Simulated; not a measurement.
**CuO: geometry relaxation**

- system: CuO (I4₁32, 8 atoms in the cell)
- method: DFT, PBE, plane waves, PAW, no spin polarisation

The structure was made by a generator, so it may or may not be a known phase. Figures and captions count atoms from 1; the log counts them from 0 in places.

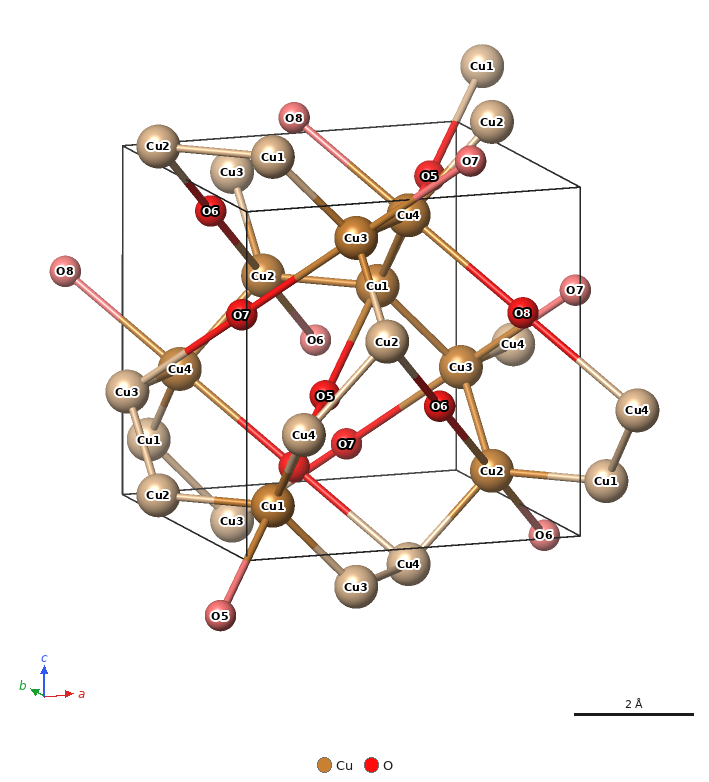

*The starting structure (ball-and-stick view of the cell 2 times as large as that of the calculation, set on its symmetry axes, seen slightly off an axis; neighbours outside the cell are drawn fainter; atoms are numbered from 1 in the order of the input).*

**Input**
```yaml
crystal:
  lattice:
    - [-3.0085776742, 3.0085776742, 3.0085776742]
    - [3.0085776742, -3.0085776742, 3.0085776742]
    - [3.0085776742, 3.0085776742, -3.0085776742]
  atoms:
    - { symbol: Cu, position: [0.25, 0.25, 0.25] }
    - { symbol: Cu, position: [0.5, 0.0, 0.25] }
    - { symbol: Cu, position: [0.0, 0.25, 0.5] }
    - { symbol: Cu, position: [0.25, 0.5, 0.0] }
    - { symbol: O, position: [0.75, 0.75, 0.75] }
    - { symbol: O, position: [0.5, 0.0, 0.75] }
    - { symbol: O, position: [0.0, 0.75, 0.5] }
    - { symbol: O, position: [0.75, 0.5, 0.0] }
basis:
  ecutwfc: 420
kpoints:
  mp_grid: { grid: [8, 8, 8], shift: [0.5, 0.5, 0.5] }
hamiltonian:
  xc: pbe
scf:
  occupations: { method: gaussian, width: 0.02 }
output:
  forces: true
  eigenvalues: true
  stress: true
relax:
  adjacent_minimum: "off"
  f_tol: 0.01
  max_steps: 80
  cell: { stress_tol: 0.05 }
```

Run on 1 thread of Intel Xeon @ 2.50GHz (Skylake/Cascade Lake), 128 GiB of memory available, shared host.

Launched with:
```bash
dft run input.yaml --threads 1 --pin off --max-ram 2560MiB --backend cpu --events-out ev --progress --plain --runs-dir out
```

**The program's output**
```
Engine: dft, x86_64-unknown-linux-gnu
Pseudopotentials: kind: paw
Pseudopotential: Cu, paw, valence charge 19, recommended cutoff 420 eV (normal), Cu.paw
Pseudopotential: O, paw, valence charge 6, recommended cutoff 420 eV (normal), O.paw
Functional definition: PBE
  parameter kappa = 0.804
  parameter beta = 0.06672455060314922
  exchange = pbe_x(kappa = kappa, mu = beta*pi^2/3)
  correlation = pbe_c(beta = beta)
Crystal: 8 atoms, lattice volume = 108.929 Å³
Basis set: ecut = 420 eV, 2123 PW (Γ), exchange–correlation on 72×72×72 points (8 copies of the dense FFT grid, shifted against one another)
Bands: 60, of which v1, the nominal top of the filled ones, is band 50 counted from 1 (49 counted from 0)
Symmetry: 24 space group operations
Space group: I4132 (ITA 214), of the structure as read, at distance tolerance 4.8e-5 Å
k-points: 26 of 512 (time reversal used)
Non-local potential: Cu, projectors of the file, l = 0: 3, l = 1: 2, l = 2: 3, l = 3: 1
Non-local potential: O, projectors of the file, l = 0: 2, l = 1: 2, l = 2: 1
PAW form: soft (Blöchl's): semilocal exchange-correlation on the pseudo side does not see the compensation charge
PAW one-centre angular grid: Cu, 590 points (default); XC on 64 Gauss nodes
PAW one-centre angular grid: O, 110 points (default); XC on 64 Gauss nodes
Initial density: superposition of atomic densities (neutral atoms: chi_scale 0, normalization atom), corrected by the library's trained network
Initial wavefunctions: pseudopotential atomic-orbital guess
Functional: x = pbe(κ = 0.804, μ = 0.2195149727645171), c = pbe(β = 0.06672455060314922)
SCF iter   1: F=—  HF=-28748.845280 eV  |F-HF|=—  |Δ(HF+E_count)|=         —  Δρ=1.04e-2  dr2=1.48e-1  ethr=1.77e-3  ⟨swp⟩=5.9  Hψ=5358  notcnv=0  defer=1
preconditioner: auto → Resta (q_TF=auto, 2.690 Å⁻¹)  ε∞=15.9  [insulator: Δε(μ)=0.216 eV  Ē_g=7.596 eV  σ=0.020 eV  W_gap=1.00  n_scr=42 (ndim 8)  ℏωp=29.3 eV  f_vac=0.007  D(μ)=0.00/eV (n_scr^D=0)  ε∞_Penn≈15.9]
SCF iter   2: F=—  HF=-28748.831166 eV  |F-HF|=—  |Δ(HF+E_count)|=   1.41e-2  Δρ=3.52e-3  dr2=3.02e-2  ethr=1.48e-4  ⟨swp⟩=2.0  Hψ=1989  notcnv=0  defer=65
SCF iter   3: F=—  HF=-28748.827031 eV  |F-HF|=—  |Δ(HF+E_count)|=   4.14e-3  Δρ=2.28e-3  dr2=6.35e-3  ethr=3.02e-5  ⟨swp⟩=2.8  Hψ=2407  notcnv=0  defer=65
SCF iter   4: F=—  HF=-28748.826028 eV  |F-HF|=—  |Δ(HF+E_count)|=   1.00e-3  Δρ=5.73e-4  dr2=3.60e-4  ethr=6.35e-6  ⟨swp⟩=2.0  Hψ=2130  notcnv=0  defer=65
SCF iter   5: F=—  HF=-28748.825975 eV  |F-HF|=—  |Δ(HF+E_count)|=   5.33e-5  Δρ=2.18e-4  dr2=4.38e-5  ethr=3.60e-7  ⟨swp⟩=2.0  Hψ=2379  notcnv=0  defer=65
SCF iter   6: F=—  HF=-28748.825934 eV  |F-HF|=—  |Δ(HF+E_count)|=   4.10e-5  Δρ=1.59e-4  dr2=1.84e-5  ethr=4.38e-8  ⟨swp⟩=2.0  Hψ=2225  notcnv=0  defer=65
SCF iter   7: F=—  HF=-28748.825933 eV  |F-HF|=—  |Δ(HF+E_count)|=   8.12e-7  Δρ=4.22e-5  dr2=1.07e-6  ethr=1.84e-8  ⟨swp⟩=2.2  Hψ=2351  notcnv=0  defer=65
SCF iter   8: F=-28748.825933 eV  HF=-28748.825933 eV  |F-HF|=1.68e-9  |Δ(HF+E_count)|=   1.56e-7  Δρ=5.91e-6  dr2=3.08e-8  ethr=1.00e-10  ⟨swp⟩=7.1  Hψ=6417  notcnv=0
SCF 1 converged in 8 iterations: F = -28748.825933 eV  dr2 = 3.08e-8
  greatest PAW one-centre occupation: 1.000 electrons in one spin orbital (limit 2), on the Cu atom at site 1 (counted from 0), in its partial waves of l = 0
relax step   1: F+E_penalty+E_count = -28748.82593311 eV  Δ(F+E_penalty+E_count) = +0.000e0 eV  max|allowed force component| = 2.999e-17 eV/Å  Δτ_max = 0.0000 Å  P = -0.008 GPa  Ω = 108.929 Å³  (8 SCF iters, dr2 threshold 1.00e-7 eV, accepted)
Initial density: handed on by an earlier stage of this run
Initial wavefunctions: pseudopotential atomic-orbital guess (no wavefunctions were taken with the density)
iter 1 solved again at ethr=2.45e-7 eV; its pass at ethr=3.10e-3 eV (dr2=2.45e-4 eV) is discarded
SCF iter   1: F=—  HF=-28748.825954 eV  |F-HF|=—  |Δ(HF+E_count)|=         —  Δρ=6.59e-6  dr2=3.56e-8  ethr=2.45e-7  ⟨swp⟩=3.0  Hψ=9276  notcnv=0
eigensolver tolerance schedule: the retry pair's looser diagonalisation over-reported the residual by 6877.67 of it (diagonalisation noise at 1.19 of the residual, at the tolerance the schedule requests for it); recorded, not acted on — ethr = c·dr2/N_el stays at c = 1.0e-1
preconditioner: auto → Resta (q_TF=auto, 2.690 Å⁻¹)  ε∞=16.1  [insulator: Δε(μ)=0.301 eV  Ē_g=7.557 eV  σ=0.020 eV  W_gap=1.00  n_scr=42 (ndim 8)  ℏωp=29.3 eV  f_vac=0.002  D(μ)=0.00/eV (n_scr^D=0)  ε∞_Penn≈16.1]
SCF iter   2: F=—  HF=-28748.825933 eV  |F-HF|=—  |Δ(HF+E_count)|=   2.05e-5  Δρ=3.81e-6  dr2=1.18e-8  ethr=3.56e-11  ⟨swp⟩=2.2  Hψ=2864  notcnv=0
SCF iter   3: F=—  HF=-28748.825933 eV  |F-HF|=—  |Δ(HF+E_count)|=   8.19e-9  Δρ=2.03e-6  dr2=4.16e-9  ethr=1.18e-11  ⟨swp⟩=3.0  Hψ=2462  notcnv=0
SCF iter   4: F=—  HF=-28748.825933 eV  |F-HF|=—  |Δ(HF+E_count)|=   4.85e-9  Δρ=4.38e-7  dr2=1.72e-10  ethr=4.16e-12  ⟨swp⟩=2.0  Hψ=2430  notcnv=0
SCF iter   5: F=—  HF=-28748.825933 eV  |F-HF|=—  |Δ(HF+E_count)|=  9.09e-11  Δρ=2.90e-7  dr2=1.02e-10  ethr=1.00e-12  ⟨swp⟩=1.0  Hψ=1560  notcnv=0
SCF iter   6: F=-28748.825933 eV  HF=-28748.825933 eV  |F-HF|=1.46e-11  |Δ(HF+E_count)|=  3.64e-12  Δρ=8.99e-8  dr2=7.48e-12  ethr=1.00e-12  ⟨swp⟩=3.5  Hψ=4317  notcnv=0
SCF 2 converged in 6 iterations: F = -28748.825933 eV  dr2 = 7.48e-12
  greatest PAW one-centre occupation: 1.000 electrons in one spin orbital (limit 2), on the Cu atom at site 3 (counted from 0), in its partial waves of l = 0
relax step   2: F+E_penalty+E_count = -28748.82593313 eV  Δ(F+E_penalty+E_count) = -1.850e-8 eV  max|allowed force component| = 2.790e-17 eV/Å  Δτ_max = 0.0000 Å  P = -0.008 GPa  Ω = 108.929 Å³  stress off target by 7.64e-3 GPa  SCF on the basis re-selected at this cell (its energy is not comparable with the rows above)  (6 SCF iters)
```

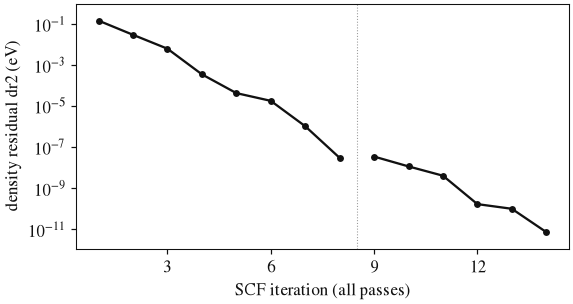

*Convergence of the self-consistent field: density residual dr2 against the SCF iteration. The dotted lines part the SCF passes of the relaxation: geometry steps, rejected trials and re-solves on a re-selected basis.*

The passes take 8 and 6 iterations.

```
basis re-selected at this cell: Δ(F+E_penalty+E_count) = -1.850e-8 eV, ΔP = -0.000 GPa vs the last step (what re-selecting the basis moved, of the pressure what is left beyond the Pulay correction that the steps carried, after the strain that the cell walked since its last selection, with what the two solves' SCF thresholds leave and, on support functions, any second-order correction that the steps lacked; it is no measure of the basis error at this ecutwfc). This SCF's stress stands 7.64e-3 GPa from its target on what of the cell is left free (relax.cell.stress_tol is 5.00e-2 GPa) and its largest allowed force component is 2.79e-17 eV/Å (relax.f_tol is 1.00e-2 eV/Å): within both
SCF converged after 6 iterations
Free energy (F): -28748.825933 eV
Harris-Foulkes:  -28748.825933 eV  (|F-HF|=1.46e-11)
Internal energy: -28748.825933 eV  (E = F + TS)
E sigma→0 (E₀):  -28748.825933 eV
Fermi energy:    7.107556 eV
--- Per-component energies (eV) ---
  E_band       = -2131.340885
  E_kinetic    = 1865.471597
  E_local      = -23290.411904  (includes V_loc(G=0)·N_el)
  E_nonlocal   = 1789.232529
  E_hartree    = 10156.763427
  E_xc         = -635.146890
  E_vxc        = -813.966027  (∫ρ·V_xc dr)
  E_paw        = -7304.743003  (= ΣΔE_a)
  E_vpaw       = -1995.202840  (= ΣTr[D̂ρ^β])
  E_aug_tail   = 0.009424  (compensation charges beyond the density's cutoff)
  E_ewald      = -11330.001114
  E_smearing   = -0.000000  (= −TS)
  E_closure    = 0.000000  (closes the sum)
  Σ components = -28748.825933   (vs F -28748.825933, Δ=0.00e0)
--- Forces (eV/Å), atoms counted from 1 ---
  atom   1  Cu     0.00000000     0.00000000    -0.00000000
  atom   2  Cu    -0.00000000     0.00000000     0.00000000
  atom   3  Cu    -0.00000000    -0.00000000    -0.00000000
  atom   4  Cu    -0.00000000    -0.00000000     0.00000000
  atom   5  O     -0.00000000    -0.00000000     0.00000000
  atom   6  O      0.00000000    -0.00000000    -0.00000000
  atom   7  O      0.00000000     0.00000000     0.00000000
  atom   8  O      0.00000000     0.00000000     0.00000000
  max |Σ_I F_I| component: 2.97e-17 eV/Å
--- Stress (GPa, compression-positive) ---
       -0.007637       0.000000       0.000000
        0.000000      -0.007637      -0.000000
       -0.000000      -0.000000      -0.007637
  P = ⅓ Tr σ = -0.0076 GPa (-0.076 kbar)
--- Band table (eV; the first three rows and the last of 26) ---
  k-point 0: bands = ["-104.8834", "-104.8401", "-104.8294", "-104.8218", "-62.5136", "-62.5134", "-62.4337", "-62.4060", "-62.3660", "-62.2122", "-62.2078", "-62.2063", "-62.0361", "-62.0339", "-62.0309", "-62.0221", "-11.3434", "-9.7146", "-9.2634", "-8.9307", "2.2559", "2.6586", "2.6854", "3.4504", "3.4707", "3.6319", "3.6454", "3.6468", "3.9143", "3.9381", "3.9558", "4.2976", "4.3025", "4.5827", "4.7354", "5.0063", "5.0572", "5.2552", "5.2759", "5.2760", "5.3469", "5.3589", "5.5087", "5.7116", "5.7171", "5.8049", "5.8463", "6.0146", "6.0223", "6.2362", "7.7896", "7.8312", "7.9555", "8.5765", "9.7592", "10.4366", "11.7975", "11.9723", "14.4800", "14.9379"]
  k-point 1: bands = ["-104.8804", "-104.8477", "-104.8290", "-104.8175", "-62.5126", "-62.5111", "-62.4518", "-62.4094", "-62.3391", "-62.2215", "-62.2076", "-62.2049", "-62.0377", "-62.0343", "-62.0292", "-62.0226", "-11.2383", "-10.0207", "-9.2480", "-8.7316", "2.0993", "2.6078", "2.7574", "3.3926", "3.4522", "3.5926", "3.5985", "3.6440", "3.9251", "3.9868", "4.1045", "4.2218", "4.2829", "4.5234", "4.7259", "4.8446", "4.9884", "5.1641", "5.2416", "5.2766", "5.3127", "5.4071", "5.6489", "5.7179", "5.7889", "5.9442", "6.0890", "6.1349", "6.2530", "6.4852", "7.6301", "7.7158", "7.9383", "7.9971", "9.6379", "10.5511", "11.8363", "12.3376", "14.3612", "15.1007"]
  k-point 2: bands = ["-104.8764", "-104.8549", "-104.8289", "-104.8145", "-62.5115", "-62.5080", "-62.4659", "-62.4119", "-62.3145", "-62.2345", "-62.2074", "-62.2036", "-62.0388", "-62.0347", "-62.0279", "-62.0233", "-11.0911", "-10.3009", "-9.2449", "-8.5883", "1.9516", "2.5627", "2.9257", "3.3742", "3.4426", "3.5267", "3.5762", "3.6321", "3.8219", "3.9327", "4.1093", "4.1990", "4.3115", "4.4564", "4.6426", "4.8200", "4.9912", "5.1682", "5.2478", "5.2649", "5.3054", "5.4816", "5.6771", "5.8078", "5.9148", "6.0234", "6.1994", "6.3264", "6.4443", "6.6989", "7.3830", "7.6513", "7.6948", "7.9231", "9.4495", "10.5497", "11.8134", "12.2867", "14.9038", "15.4129"]
  k-point 25: bands = ["-104.8628", "-104.8569", "-104.8520", "-104.8029", "-62.5092", "-62.5078", "-62.5063", "-62.3309", "-62.3126", "-62.2911", "-62.1988", "-62.1986", "-62.0423", "-62.0293", "-62.0281", "-62.0268", "-10.5959", "-10.3759", "-10.1924", "-7.9957", "2.0981", "2.3406", "2.5049", "3.2254", "3.2821", "3.3125", "3.6749", "3.7123", "3.7698", "3.9204", "4.3373", "4.3748", "4.4040", "4.5117", "4.5276", "4.7555", "4.8407", "4.8523", "5.0368", "5.0520", "5.1375", "5.8801", "5.9759", "6.1836", "6.2630", "6.3080", "6.3221", "6.3896", "6.4233", "6.4701", "7.9204", "7.9324", "7.9555", "8.1712", "8.2208", "10.7883", "11.0579", "11.3245", "14.9212", "17.9758"]
--- Relaxed structure (1 steps of the walk, 1 accepted, 1 SCFs on fresh bases) ---
  F+E_penalty+E_count = -28748.82593313 eV   max|allowed force component| = 2.790e-17 eV/Å   (the final SCF, on the basis selected at the relaxed cell)
  cell:  # Å, volume = 108.9290 Å³
    - [-3.0085776742, 3.0085776742, 3.0085776742]
    - [3.0085776742, -3.0085776742, 3.0085776742]
    - [3.0085776742, 3.0085776742, -3.0085776742]
  atoms:
    - { symbol: Cu, position: [0.25, 0.25, 0.25] }
    - { symbol: Cu, position: [0.5, 0.0, 0.25000000000000006] }
    - { symbol: Cu, position: [0.0, 0.25000000000000006, 0.5] }
    - { symbol: Cu, position: [0.25000000000000006, 0.5, 0.0] }
    - { symbol: O, position: [0.7500000000000001, 0.7500000000000001, 0.7500000000000001] }
    - { symbol: O, position: [0.5, 0.0, 0.75] }
    - { symbol: O, position: [0.0, 0.75, 0.5] }
    - { symbol: O, position: [0.75, 0.5, 0.0] }
```

**Trajectory as extended XYZ (Å, eV, eV/Å), 2 frames, from step=1 to step=2**
```
8
Lattice="-3.0086 3.0086 3.0086 3.0086 -3.0086 3.0086 3.0086 3.0086 -3.0086" Properties=species:S:1:pos:R:3:forces:R:3 step=1 energy=-28748.82593 pressure_GPa=-0.01
Cu    0.7521    0.7521    0.7521    0.0000   0.0000   0.0000
Cu   -0.7521    2.2564    0.7521    0.0000   0.0000   0.0000
Cu    2.2564    0.7521   -0.7521    0.0000   0.0000   0.0000
Cu    0.7521   -0.7521    2.2564    0.0000   0.0000   0.0000
O     2.2564    2.2564    2.2564    0.0000   0.0000   0.0000
O     0.7521    3.7607   -0.7521    0.0000   0.0000   0.0000
O     3.7607   -0.7521    0.7521    0.0000   0.0000   0.0000
O    -0.7521    0.7521    3.7607    0.0000   0.0000   0.0000
8
Lattice="-3.0086 3.0086 3.0086 3.0086 -3.0086 3.0086 3.0086 3.0086 -3.0086" Properties=species:S:1:pos:R:3:forces:R:3 step=2 energy=-28748.82593 pressure_GPa=-0.01
Cu    0.7521    0.7521    0.7521    0.0000   0.0000   0.0000
Cu   -0.7521    2.2564    0.7521    0.0000   0.0000   0.0000
Cu    2.2564    0.7521   -0.7521    0.0000   0.0000   0.0000
Cu    0.7521   -0.7521    2.2564    0.0000   0.0000   0.0000
O     2.2564    2.2564    2.2564    0.0000   0.0000   0.0000
O     0.7521    3.7607   -0.7521    0.0000   0.0000   0.0000
O     3.7607   -0.7521    0.7521    0.0000   0.0000   0.0000
O    -0.7521    0.7521    3.7607    0.0000   0.0000   0.0000
```

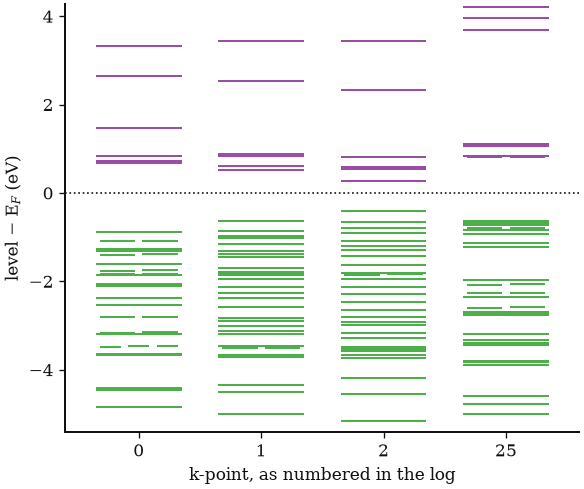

*Kohn–Sham levels near the Fermi level (dotted) at the few k-points that the log prints; levels within 0.02 eV of each other stand side by side.*

Among these points the highest filled and lowest empty levels are 0.68 eV apart; the gap on the full mesh, 0.30 eV, has an edge at a point that isn't printed.

**Key numbers**

- outcome: converged
- space group (tolerance 0.01 Å): I4₁32 (214)
- electrons treated: 100
- free energy: −28748.8259 eV
- Fermi energy: 7.108 eV
- gap on the k-point mesh: 0.30 eV
- pressure: −0.01 GPa
- final volume: 108.93 Å³
- largest force (length of the vector) at the end: under 0.001 eV/Å
- final cell: a = 5.211 Å, b = 5.211 Å, c = 5.211 Å, α = 109.47°, β = 109.47°, γ = 109.47°
- wall time: 31 s
- peak memory: 0.48 GiB

**Notes**

Settings chosen away from the usual ones: kpoints.mp_grid.shift set to [0.5, 0.5, 0.5].
